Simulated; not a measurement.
# KAl3O: a trial structure relaxed

Aim: relax a trial structure of KAl3O and see where it ends.

Computed with an electronic-structure code (DFT PBE, scalar-relativistic, plane waves, PAW, unless a step's input says otherwise).

## (1) The structure to begin with

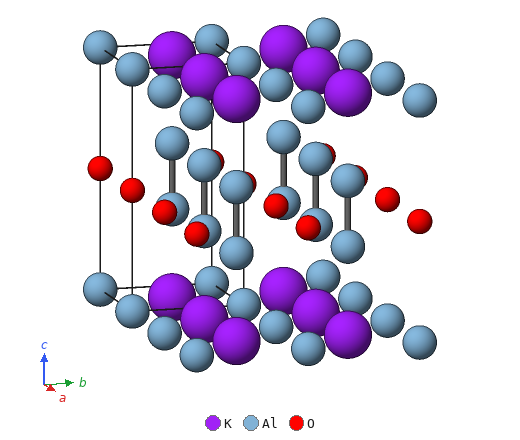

Start, viewed slightly off an axis; potassium purple, aluminium light blue, oxygen red. 3×2×1 cells are drawn. Atoms on the faces are drawn again on the opposite ones.

Structure file:

```
K Al O
1.0
     3.59544    0.00000    0.00000
     0.00000    3.59544    0.00000
     0.00000    0.00000    7.64906
K Al O
1 3 1
Direct
  0.50000 0.50000 0.00000
  0.50000 0.50000 0.63591
  0.50000 0.50000 0.36409
  0.00000 0.00000 0.00000
  0.00000 0.00000 0.50000
```

Recipe of the guess: random cell by space group and Wyckoff sites (P4/mmm, No. 123). Lengths come from tabulated atomic sizes and are only a guess.

## (2) A first look at the guess

input.yaml

```yaml
crystal:
  lattice:
    - [3.59544142, 0.0, 0.0]
    - [0.0, 3.59544142, 0.0]
    - [0.0, 0.0, 7.64905895]
  atoms:
    - { symbol: K, position: [0.5, 0.5, 0.0] }
    - { symbol: Al, position: [0.5, 0.5, 0.63590526] }
    - { symbol: Al, position: [0.5, 0.5, 0.36409474] }
    - { symbol: Al, position: [0.0, 0.0, 0.0] }
    - { symbol: O, position: [0.0, 0.0, 0.5] }
basis:
  ecutwfc: 420
kpoints:
  mp_grid: { grid: [6, 6, 2] }
hamiltonian:
  xc: pbe
scf:
  occupations: { method: gaussian, width: 0.1 }
  lower_state_search: "off"
output:
  forces: true
  stress: true
  eigenvalues: true
```

Run with:

```
$ dft run input.yaml --threads 1 --pin off --max-ram 2560MiB --backend cpu --events-out ev --progress --plain --runs-dir out
```

The log of the run, cut to the lines that bear on the results:

```text
[...]
SCF converged after 7 iterations
Free energy (F): -3707.575803 eV
[...]
E sigma→0 (E₀):  -3707.569189 eV
Entropy (-TS):   -0.013228 eV (-2.646 meV/atom)
Fermi energy:    5.598376 eV
[...]
--- Forces (eV/Å), atoms counted from 1 ---
  atom   1  K     -0.00000000    -0.00000000     0.00000000
  atom   2  Al     0.00000000     0.00000000     4.42793401
  atom   3  Al     0.00000000     0.00000000    -4.42793401
  atom   4  Al    -0.00000000     0.00000000     0.00000000
  atom   5  O     -0.00000000    -0.00000000     0.00000000
[...]
--- Stress (GPa, compression-positive) ---
        8.500081       0.000000       0.000000
        0.000000       8.500081       0.000000
        0.000000       0.000000      29.559107
  P = ⅓ Tr σ = 15.5198 GPa (155.198 kbar)
--- Band table (eV; the first three rows and the last of 20) ---
  k-point 0: bands = ["-25.7039", "-10.7967", "-9.3781", "-9.3781", "-9.3154", "-0.9811", "0.6355", "1.1367", "3.5489", "3.5489", "5.1679", "5.4996", "6.4882", "8.4335", "9.9288", "9.9288", "9.9482"]
[...]
```

Wall time 4.6 s (1 thread of Intel Xeon at 2.50GHz (Skylake/Cascade Lake), shared host); peak memory 0.36 GiB.

From the probe: pressure 15.5 GPa, largest force 4.43 eV/Å, gap on this mesh none (metal). A cheap, loose relaxation comes first.

## (3) Spin check on a coarse mesh

Changes to input.yaml since step 2:

```diff
@@ -10,3 +10,3 @@
     - { symbol: Al, position: [0.0, 0.0, 0.0] }
-    - { symbol: O, position: [0.0, 0.0, 0.5] }
+    - { symbol: O, position: [0.0, 0.0, 0.5], spin: 1.0 }
 basis:
@@ -24 +24,4 @@
   eigenvalues: true
+  populations: true
+magnetization:
+  spin_polarized: true
```

Run with:

```
$ dft run input.yaml --threads 1 --pin off --max-ram 2560MiB --backend cpu --events-out ev --progress --plain --runs-dir out
```

The log of the run, cut to the lines that bear on the results:

```text
[...]
SCF converged after 19 iterations
Magnetization: -0.0000 μB (12.0000 up, 12.0000 down)
Absolute magnetization: 0.0000 μB (∫|ρ↑−ρ↓|, with the PAW one-centre terms)
Spin contamination: 0.0000 ħ² per cell (⟨S²⟩ above its minimum at these occupations)
[...]
  k-point 0 ↑: bands = ["-25.7040", "-10.7967", "-9.3781", "-9.3781", "-9.3155", "-0.9811", "0.6355", "1.1367", "3.5489", "3.5489", "5.1679", "5.4996", "6.4882", "8.4335", "9.9288", "9.9288", "9.9482", "9.9482"]
[...]
--- Löwdin populations: 5 sites ---
  site symbol       q [e]    m [muB]
     0      K      8.1666    -0.0000
     1     Al      2.6907    -0.0000
     2     Al      2.6907    -0.0000
     3     Al      3.3968    -0.0000
     4      O      6.6677     0.0000
  spilling = 0.016148 (of n_electrons = 24.000000)
```

Run time: 19 s. Hardware: 1 thread of Intel Xeon at 2.50GHz (Skylake/Cascade Lake), shared host; peak memory 0.39 GiB.

Site by site:

```
atom  Löwdin electrons
  K1              8.17
 Al2              2.69
 Al3              2.69
 Al4              3.40
  O5              6.67
```

The Löwdin counts miss 0.39 of the 24 electrons, which the atomic orbitals do not span, so they are no charges.

The same cell is solved with trial moments on O. The largest site moment that stays is 0.00 μB and the cell's total 0.00 μB. The workflow keeps spin only above 0.25 μB on a site, so the next run goes without spin.

(Part 1 of 3 ends here.)
